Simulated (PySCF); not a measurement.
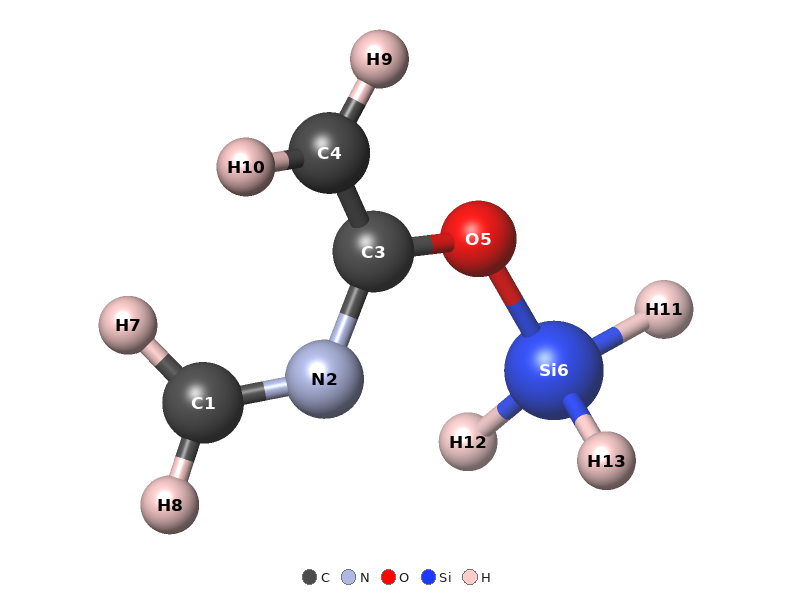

The computed structure is the end point of a PBE0-D3(BJ)/def2-SVP optimisation. No frequency run is at hand to confirm it as a minimum. Properties computed with B3LYP/pcJ-1 indirect spin-spin coupling, non-relativistic, gas phase (PySCF 2.14.0). Isotopes: 13C, 1H, 15N, 17O, 29Si.

Give the spin–spin coupling constants of these pairs, with the number of bonds between them: C1/N2, N2/C3, Si6/H11, Si6/H12, N2/H8, N2/C4, N2/H7, C3/Si6, C4/Si6.

| pair | bonds apart | J (Hz) |
| --- | --- | --- |
| C1, N2 | 1 | −9.2 |
| N2, C3 | 1 | −3.7 |
| Si6, H11 | 1 | −234.7 |
| Si6, H12 | 1 | −245.9 |
| N2, H8 | 2 | −10.5 |
| N2, C4 | 2 | −0.5 |
| N2, H7 | 2 | 4.4 |
| C3, Si6 | 2 | 2.8 |
| C4, Si6 | 3 | −3.5 |

Cost: the B3LYP/pcJ-1 indirect spin-spin coupling run behind this (13 atoms in its input) took 32 s on one thread of Arm Neoverse V2, with a peak memory of 1 GiB. The host was shared with other jobs, which can slow a run.
